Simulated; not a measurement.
# Geometry relaxation of C₃H₄Cl (charge +1) (part 2 of 4)

Continued. System: C₃H₄Cl, charge +1. Method: RKS PBE-D4/def2-SVP.

Geometry of the input (Å):
```
C  -0.1311  1.0028  0.2375
C  -0.2069  -0.5015  0.1893
C  1.1776  -2.2734  -1.5331
Cl 0.4190  -1.2924  -0.5883
H  -1.1349  1.3957  0.0635
H  0.1896  1.2916  1.2404
H  0.5585  1.3976  -0.5038
H  -0.8718  -1.0204  0.8945
```

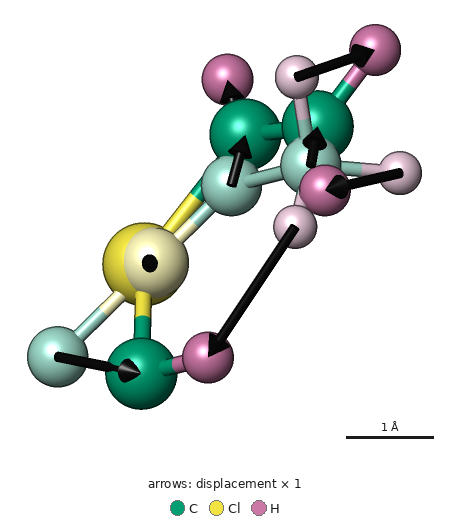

Start (faint) and end (solid) with the displacements as black arrows, at true length (ball-and-stick view, seen at a tilt). The two geometries are laid on each other by the best rigid fit. Over 75 geometry steps the energy falls by 745.4 kJ/mol. Largest force component: 20 eV/Å at the start, 0.012 eV/Å at the end. The line search rejected the trial steps at points 16, 22, 34, 44, 72 (counted from 0) and went back. The largest move after the best rigid fit is that of H7, 1.86 Å. Largest moves by element: H 1.86 Å, C 1.44 Å, Cl 0.22 Å. Among the contacts that change: C3–H7 3.863 → 1.128 Å, C1–H7 1.087 → 3.041 Å, C2–Cl4 1.274 → 1.905 Å, C1–C2 1.507 → 1.326 Å. New bonds form: C3–H7 (3.86 → 1.13 Å). Bonds break: C1–H7 (1.09 → 3.04 Å). Among the angles that change: C2–Cl4–C3 179.4° → 124.1°, C2–C1–H5 107.9° → 124.9°, C1–C2–H8 118.8° → 133.8°. (Atoms are counted from 1 in the order of the input.)

```
mean field -15669.07345590 eV, -575.8278286251 hartree, gradient 1.6e-5 eV, S^2 0.000000; 1 other end points of the search recorded, 0 dependent functions left out
the calculation of the forces begins
reference -15669.07348303 eV, -575.8278296218 hartree; 19, 19 occupied and 61, 61 virtual orbitals, 901 factors
Total energy: -15669.19933732 eV, -575.8324546818 hartree
Atom 0 at    -0.158098     1.003658     0.620599 Å, force     0.002153    -0.001033    -0.002950 eV/Å
Atom 1 at    -0.691677    -0.207015     0.701651 Å, force    -0.003227     0.001657     0.011637 eV/Å
Atom 2 at     0.985312    -1.354605    -1.711779 Å, force     0.005217     0.002521    -0.007034 eV/Å
Atom 3 at    -0.133319    -1.575925    -0.499196 Å, force    -0.003889     0.001734     0.003227 eV/Å
Atom 4 at     0.613223     1.306219    -0.109838 Å, force    -0.000041     0.003244    -0.001369 eV/Å
Atom 5 at    -0.503133     1.775822     1.333450 Å, force    -0.000171    -0.002271    -0.001539 eV/Å
Atom 6 at     1.338698    -0.283655    -1.692913 Å, force    -0.001268    -0.004235     0.002802 eV/Å
Atom 7 at    -1.451007    -0.664489     1.358016 Å, force     0.001225    -0.001617    -0.004774 eV/Å
Dipole moment:    -0.002004     0.450999     0.184867 e Å
```

## Trajectory as extended XYZ (Å, eV, eV/Å), 76 frames, from step=1 to step=76
```
8
Properties=species:S:1:pos:R:3:forces:R:3 step=1 energy=-15661.47409
C    -0.1311    1.0028    0.2375   -0.2250  -0.1523   0.2384
C    -0.2069   -0.5015    0.1893  -16.4207  20.3609  20.3673
C     1.1776   -2.2734   -1.5331    1.1489  -1.3798  -1.4212
Cl    0.4190   -1.2924   -0.5883   15.9184 -19.8643 -19.7528
H    -1.1349    1.3957    0.0635   -0.5033   0.2708  -0.0937
H     0.1896    1.2916    1.2404    0.1740   0.2162   0.5079
H     0.5585    1.3976   -0.5038    0.4174   0.2333  -0.4492
H    -0.8718   -1.0204    0.8945   -0.5097   0.3152   0.6032
8
Properties=species:S:1:pos:R:3:forces:R:3 step=2 energy=-15664.93454
C    -0.1479    1.0275    0.2585    0.1995  -0.4185  -0.2624
C    -0.2295   -0.4828    0.2168   -6.1684   7.8723   7.6699
C     1.2372   -2.3727   -1.6093    1.0781  -1.3320  -1.3368
Cl    0.4693   -1.3743   -0.6522    4.9997  -6.2946  -6.2096
H    -1.1572    1.4374    0.0788   -0.1888   0.0580  -0.0394
H     0.1810    1.3322    1.2675    0.0659   0.0375   0.1867
H     0.5530    1.4156   -0.4962    0.0895   0.1697  -0.0857
H    -0.9059   -0.9829    0.9360   -0.0754  -0.0924   0.0774
8
Properties=species:S:1:pos:R:3:forces:R:3 step=3 energy=-15665.60966
C    -0.1518    1.0517    0.2650    0.1892  -0.1634  -0.1967
C    -0.3479   -0.4059    0.3584    3.0835   4.3492  -3.0719
C     1.3116   -2.4690   -1.7002   -0.4279   0.5512   0.5360
Cl    0.4526   -1.4049   -0.6350    1.8333  -2.3695  -2.2855
H    -1.1742    1.3772   -0.0158   -0.1742   0.7966   0.7049
H     0.2753    1.2627    1.2677   -0.6126   0.8325   0.2974
H     0.5383    1.5632   -0.4699   -0.2305  -1.0020   0.1786
H    -0.9039   -0.9749    0.9298   -3.6608  -2.9946   3.8372
8
Properties=species:S:1:pos:R:3:forces:R:3 step=4 energy=-15666.30841
C    -0.1662    1.0789    0.2843    0.3937  -0.2366  -0.4477
C    -0.3052   -0.3695    0.3096   -0.1130  -0.5626   0.0777
C     1.3513   -2.4925   -1.7437    0.2420  -0.2024  -0.2909
Cl    0.4826   -1.5538   -0.6822   -0.1137   0.6232   0.1891
H    -1.1715    1.5075    0.0917   -0.1481   0.1519  -0.0442
H     0.1879    1.4036    1.2848    0.0640   0.1169   0.1619
H     0.5416    1.4418   -0.4846   -0.0040   0.1677  -0.0024
H    -0.9205   -1.0159    0.9400   -0.3209  -0.0581   0.3564
8
Properties=species:S:1:pos:R:3:forces:R:3 step=5 energy=-15666.36225
C    -0.1549    1.0500    0.2689    0.1077  -0.1092  -0.1232
C    -0.3383   -0.4007    0.3421    0.0713   0.0501  -0.0846
C     1.3742   -2.4227   -1.7616    0.0940  -0.0554  -0.1135
Cl    0.4764   -1.5200   -0.6720   -0.0227   0.0892   0.0415
H    -1.1523    1.5045    0.0662   -0.0272   0.0848   0.0413
H     0.2108    1.3952    1.2636   -0.0320   0.0831   0.0406
H     0.5541    1.4073   -0.5045   -0.0238  -0.0539   0.0166
H    -0.9701   -1.0137    0.9973   -0.1674  -0.0886   0.1812
8
Properties=species:S:1:pos:R:3:forces:R:3 step=6 energy=-15666.36952
C    -0.1517    1.0368    0.2641   -0.0047  -0.0058   0.0138
C    -0.3555   -0.4107    0.3583    0.0377   0.0503  -0.0569
C     1.3918   -2.3826   -1.7767    0.0322  -0.0016  -0.0427
Cl    0.4729   -1.5149   -0.6665   -0.0454  -0.0111   0.0659
H    -1.1398    1.5172    0.0625    0.0114   0.0003   0.0058
H     0.2156    1.4063    1.2522   -0.0059   0.0055  -0.0114
H     0.5607    1.3659   -0.5176   -0.0152  -0.0281   0.0134
H    -0.9940   -1.0181    1.0235   -0.0099  -0.0096   0.0121
8
Properties=species:S:1:pos:R:3:forces:R:3 step=7 energy=-15666.37087
C    -0.1510    1.0343    0.2632    0.0260   0.0088   0.0207
C    -0.3602   -0.4114    0.3574   -0.0256   0.0059  -0.0441
C     1.3959   -2.3667   -1.7820    0.0296  -0.0016  -0.0492
Cl    0.4718   -1.5230   -0.6564   -0.0378  -0.0042   0.0865
H    -1.1369    1.5194    0.0632   -0.0021  -0.0078  -0.0050
H     0.2186    1.4067    1.2489    0.0032   0.0019  -0.0051
H     0.5607    1.3563   -0.5212   -0.0095  -0.0049   0.0012
H    -0.9989   -1.0155    1.0269    0.0161   0.0018  -0.0050
8
Properties=species:S:1:pos:R:3:forces:R:3 step=8 energy=-15666.37215
C    -0.1508    1.0329    0.2626    0.0430   0.0038   0.0496
C    -0.3687   -0.4117    0.3540   -0.0638   0.0100  -0.0649
C     1.3986   -2.3584   -1.7847    0.0039   0.0137  -0.0399
Cl    0.4739   -1.5250   -0.6495    0.0028  -0.0306   0.0914
H    -1.1348    1.5231    0.0639   -0.0038  -0.0152  -0.0036
H     0.2225    1.4051    1.2472   -0.0010   0.0008  -0.0141
H     0.5599    1.3500   -0.5243   -0.0104   0.0038  -0.0060
H    -1.0007   -1.0159    1.0308    0.0293   0.0137  -0.0126
8
Properties=species:S:1:pos:R:3:forces:R:3 step=9 energy=-15666.39454
C    -0.1534    1.0327    0.2616    0.2486  -0.0812   0.2258
C    -0.4002   -0.4099    0.3235   -0.3260   0.2043  -0.2587
C     1.3728   -2.3620   -1.8010   -0.1010   0.0864   0.0154
Cl    0.5277   -1.5226   -0.6056    0.2810  -0.2344   0.0142
H    -1.1327    1.5339    0.0649   -0.0556  -0.0378   0.0144
H     0.2227    1.3911    1.2498   -0.0434   0.0518  -0.0388
H     0.5571    1.3528   -0.5246   -0.0457  -0.0117  -0.0414
H    -0.9939   -1.0161    1.0313    0.0421   0.0226   0.0691
8
Properties=species:S:1:pos:R:3:forces:R:3 step=10 energy=-15666.42567
C    -0.1502    1.0306    0.2626    0.1986  -0.1086   0.1833
C    -0.4426   -0.4047    0.2806   -0.4423   0.3347  -0.1319
C     1.3862   -2.3655   -1.7848   -0.1878   0.1331   0.0112
Cl    0.5381   -1.5242   -0.5972    0.5387  -0.4267  -0.0298
H    -1.1296    1.5453    0.0939   -0.0492  -0.0256   0.0260
H     0.2417    1.3720    1.2502   -0.0287   0.0260  -0.0404
H     0.5403    1.3564   -0.5394   -0.0579  -0.0057  -0.0310
H    -0.9839   -1.0100    1.0341    0.0288   0.0727   0.0126
8
Properties=species:S:1:pos:R:3:forces:R:3 step=11 energy=-15666.46466
C    -0.1468    1.0299    0.2642    0.1772  -0.1165   0.1425
C    -0.4701   -0.3962    0.2488   -0.5181   0.3859  -0.1128
C     1.3909   -2.3734   -1.7745   -0.2353   0.1766   0.0407
Cl    0.5615   -1.5330   -0.5788    0.6894  -0.5413  -0.0916
H    -1.1294    1.5527    0.1282   -0.0441  -0.0366   0.0413
H     0.2628    1.3577    1.2487   -0.0163   0.0269  -0.0312
H     0.5183    1.3659   -0.5554   -0.0568  -0.0032  -0.0169
H    -0.9871   -1.0035    1.0189    0.0040   0.1082   0.0280
8
Properties=species:S:1:pos:R:3:forces:R:3 step=12 energy=-15666.51023
C    -0.1419    1.0274    0.2642    0.1290  -0.1083   0.0981
C    -0.4954   -0.3879    0.2202   -0.5840   0.4033  -0.0482
C     1.3996   -2.3726   -1.7658   -0.2573   0.2045   0.0686
Cl    0.5836   -1.5485   -0.5576    0.7741  -0.6273  -0.1421
H    -1.1281    1.5577    0.1676   -0.0244  -0.0591   0.0483
H     0.2885    1.3454    1.2430   -0.0045   0.0159  -0.0214
H     0.4944    1.3726   -0.5744   -0.0478   0.0072  -0.0032
H    -1.0007   -0.9942    1.0028    0.0149   0.1639  -0.0001
8
Properties=species:S:1:pos:R:3:forces:R:3 step=13 energy=-15666.55831
C    -0.1372    1.0265    0.2637    0.0849  -0.0965   0.0596
C    -0.5160   -0.3769    0.1941   -0.6144   0.3732   0.0021
C     1.4076   -2.3753   -1.7589   -0.2695   0.2306   0.1104
Cl    0.6054   -1.5694   -0.5374    0.8129  -0.6776  -0.2035
H    -1.1275    1.5601    0.2078   -0.0070  -0.0767   0.0481
H     0.3121    1.3350    1.2374    0.0041   0.0089  -0.0091
H     0.4708    1.3840   -0.5907   -0.0349   0.0153   0.0097
H    -1.0151   -0.9838    0.9840    0.0240   0.2227  -0.0172
8
Properties=species:S:1:pos:R:3:forces:R:3 step=14 energy=-15666.60549
C    -0.1333    1.0268    0.2631    0.0479  -0.0771   0.0308
C    -0.5336   -0.3643    0.1710   -0.6221   0.3114   0.0522
C     1.4150   -2.3812   -1.7552   -0.2776   0.2537   0.1588
Cl    0.6255   -1.5945   -0.5212    0.8217  -0.7048  -0.2693
H    -1.1273    1.5611    0.2449    0.0065  -0.0897   0.0382
H     0.3303    1.3272    1.2330    0.0114   0.0016   0.0040
H     0.4505    1.3970   -0.6028   -0.0200   0.0284   0.0179
H    -1.0271   -0.9720    0.9672    0.0322   0.2765  -0.0325
8
Properties=species:S:1:pos:R:3:forces:R:3 step=15 energy=-15666.78684
C    -0.1148    1.0178    0.2593   -0.4187   0.1340  -0.3496
C    -0.6200   -0.3129    0.0767   -0.0542   0.1346   0.8048
C     1.4122   -2.3713   -1.7756   -0.0228   0.0587   0.2222
Cl    0.7461   -1.7277   -0.4462    0.4100  -0.5760  -0.6497
H    -1.1274    1.5446    0.3520    0.1742  -0.1040  -0.0485
H     0.3679    1.3022    1.2282   -0.0326  -0.1079   0.0206
H     0.4024    1.4331   -0.6322    0.0194   0.0795   0.1709
H    -1.0663   -0.8858    0.9379   -0.0753   0.3811  -0.1707
8
Properties=species:S:1:pos:R:3:forces:R:3 step=16 energy=-15666.87456
C    -0.1180    1.0299    0.2664   -0.3391   0.1192  -0.5580
C    -0.6283   -0.2931    0.0698    0.2682   0.3658   0.6855
C     1.4058   -2.4333   -1.8313    0.0173   0.0267   0.2569
Cl    0.8420   -1.8211   -0.4549    0.1693  -0.3973  -0.6440
H    -1.1495    1.5257    0.3620    0.1716  -0.0486  -0.0232
H     0.3481    1.3009    1.2490   -0.1199  -0.0650   0.0174
H     0.4002    1.4862   -0.6110   -0.0273  -0.0634   0.2805
H    -1.1003   -0.7951    0.9500   -0.1400   0.0625  -0.0152
8
Properties=species:S:1:pos:R:3:forces:R:3 step=17 energy=-15666.85529 accepted=F
C    -0.1503    1.0670    0.2862    0.5085  -0.3630  -0.3103
C    -0.5207   -0.3233    0.1969   -0.3838   1.5683  -0.6404
C     1.4148   -2.5982   -1.9348   -0.4092   0.4382   0.3643
Cl    0.8850   -1.8447   -0.6063    0.9365  -1.0123  -0.3686
H    -1.2006    1.4986    0.2425    0.0228   0.0714   0.2058
H     0.2441    1.3347    1.3028   -0.3227   0.2331   0.0213
H     0.4673    1.5481   -0.5211   -0.2510  -0.4441   0.2535
H    -1.1396   -0.6822    1.0337   -0.1011  -0.4916   0.4744
8
Properties=species:S:1:pos:R:3:forces:R:3 step=18 energy=-15666.95814
C    -0.1317    1.0482    0.2668   -0.1545  -0.0647  -0.2654
C    -0.6161   -0.2862    0.1196    0.2795   0.3345   0.1766
C     1.4256   -2.4641   -1.8753    0.2012  -0.1896  -0.4347
Cl    0.8808   -1.8910   -0.5072   -0.0742  -0.1076   0.1880
H    -1.1613    1.5375    0.3416    0.0626   0.0506   0.0036
H     0.3147    1.3178    1.2593   -0.1460   0.0447   0.0382
H     0.4193    1.4933   -0.5927   -0.0506  -0.0963   0.1649
H    -1.1313   -0.7555    0.9879   -0.1181   0.0284   0.1288
8
Properties=species:S:1:pos:R:3:forces:R:3 step=19 energy=-15667.02345
C    -0.1443    1.0659    0.2713   -0.0966  -0.0710  -0.1085
C    -0.5973   -0.2776    0.1676    0.2916   0.1024   0.0759
C     1.4481   -2.4954   -1.9534   -0.1163   0.1368   0.3206
Cl    0.9172   -1.9782   -0.5339    0.1601  -0.3288  -0.4919
H    -1.1718    1.5545    0.3168    0.0081   0.1061  -0.0177
H     0.2634    1.3536    1.2769   -0.1178   0.0725   0.0183
H     0.4411    1.4897   -0.5731   -0.0358  -0.0658   0.1048
H    -1.1564   -0.7126    1.0278   -0.0933   0.0479   0.0985
8
Properties=species:S:1:pos:R:3:forces:R:3 step=20 energy=-15667.10416
C    -0.1612    1.0855    0.2861   -0.0913  -0.0043  -0.0281
C    -0.5561   -0.2770    0.2500    0.2981  -0.1360   0.1786
C     1.4539   -2.5372   -2.0598   -0.1206   0.1455   0.2789
Cl    0.9840   -2.0929   -0.6038    0.0546  -0.2031  -0.3443
H    -1.1839    1.5791    0.2493    0.0055   0.0977  -0.0691
H     0.1563    1.4308    1.3103   -0.0598   0.0276  -0.0691
H     0.4907    1.4643   -0.5293   -0.0459   0.0012   0.1114
H    -1.1836   -0.6526    1.0972   -0.0405   0.0716  -0.0584
8
Properties=species:S:1:pos:R:3:forces:R:3 step=21 energy=-15667.17333
C    -0.1687    1.1020    0.3030   -0.1067  -0.1374   0.0469
C    -0.4237   -0.3026    0.3672   -0.1118   0.2782   0.3165
C     1.4145   -2.5130   -2.1502   -0.1063   0.1528   0.1917
Cl    0.9672   -2.1938   -0.6631    0.1072  -0.2355  -0.1937
H    -1.1952    1.5614    0.1160    0.1856  -0.0822  -0.0557
H    -0.0022    1.5476    1.3372    0.0057  -0.1485  -0.3403
H     0.5715    1.4365   -0.4572   -0.1144   0.1160   0.2065
H    -1.1633   -0.6381    1.1471    0.1407   0.0566  -0.1719
8
Properties=species:S:1:pos:R:3:forces:R:3 step=22 energy=-15667.20350
C    -0.1735    1.1097    0.2951    0.0390  -0.0168  -0.0303
C    -0.3516   -0.2982    0.4364   -0.0336  -0.0482   0.1359
C     1.4338   -2.4058   -2.1678   -0.0046  -0.0310   0.1063
Cl    0.8886   -2.3764   -0.6853   -0.0654   0.1993  -0.0969
H    -1.2000    1.5121    0.0311    0.0777   0.0043   0.0467
H    -0.0567    1.5705    1.3211   -0.0655  -0.0136  -0.1124
H     0.5926    1.4914   -0.4138   -0.0601  -0.1029   0.0552
H    -1.1332   -0.6033    1.1832    0.1124   0.0089  -0.1046
8
Properties=species:S:1:pos:R:3:forces:R:3 step=23 energy=-15667.14896 accepted=F
C    -0.1484    1.0648    0.2952    0.0610   0.7699  -0.0728
C    -0.3132   -0.3219    0.4323   -0.1074  -0.1121   0.0024
C     1.4325   -2.3238   -2.1137   -0.5569   0.0751   1.2100
Cl    0.7374   -2.2631   -0.6522    0.7454  -0.3577  -1.4228
H    -1.1755    1.4418   -0.0172    0.0201  -0.0929   0.1204
H    -0.0659    1.5825    1.2923   -0.1391  -0.0276   0.0152
H     0.5959    1.4632   -0.4123    0.2414  -0.0646  -0.1946
H    -1.0630   -0.6434    1.1756   -0.2646  -0.1900   0.3422
8
Properties=species:S:1:pos:R:3:forces:R:3 step=24 energy=-15667.22154
C    -0.1622    1.0886    0.2904    0.0404  -0.0752   0.0377
C    -0.3451   -0.3103    0.4744    0.0015  -0.0076  -0.0639
C     1.4615   -2.3450   -2.1494   -0.0632   0.0351   0.1623
Cl    0.8072   -2.3316   -0.7091    0.0447   0.0213  -0.1460
H    -1.1829    1.4799   -0.0015   -0.0106   0.0035  -0.0065
H    -0.0733    1.5935    1.2929   -0.0150   0.0460  -0.0041
H     0.6111    1.4365   -0.4224    0.0015  -0.0300  -0.0133
H    -1.1163   -0.6117    1.2246    0.0007   0.0070   0.0338
8
Properties=species:S:1:pos:R:3:forces:R:3 step=25 energy=-15667.22861
C    -0.1515    1.0631    0.2805    0.0476  -0.0639   0.0926
C    -0.3582   -0.3274    0.4882   -0.0229   0.0289  -0.0148
C     1.4700   -2.2496   -2.1219   -0.0872   0.0031   0.2141
Cl    0.7608   -2.3109   -0.7075    0.1067  -0.0002  -0.2511
H    -1.1665    1.4622   -0.0216   -0.0334  -0.0212  -0.0412
H    -0.0669    1.5993    1.2676    0.0226   0.0254  -0.0300
H     0.6248    1.3764   -0.4443    0.0054   0.0174  -0.0238
H    -1.1125   -0.6131    1.2590   -0.0387   0.0105   0.0541
8
Properties=species:S:1:pos:R:3:forces:R:3 step=26 energy=-15667.23456
C    -0.1390    1.0223    0.2681    0.0800  -0.0846   0.1777
C    -0.3929   -0.3502    0.5382   -0.0547   0.1121  -0.0253
C     1.5271   -2.1147   -2.0917   -0.3473  -0.0499   0.5821
Cl    0.6847   -2.2895   -0.7467    0.3571   0.0469  -0.5987
H    -1.1450    1.4321   -0.0505   -0.0589  -0.0490  -0.0756
H    -0.0433    1.6155    1.2228    0.0656  -0.0138  -0.0918
H     0.6388    1.2713   -0.4837   -0.0466   0.0228   0.0254
H    -1.1303   -0.5867    1.3435    0.0047   0.0155   0.0063
```

The run behind this (8 atoms in its input) took 86 s (wall time) on 2 threads of Arm Neoverse V1. The command was `dft run in.yaml --threads 2 --pin off --events-out ev --progress --plain --max-ram 4352MiB`. The host was shared, so the time is rough. The program was a development build.
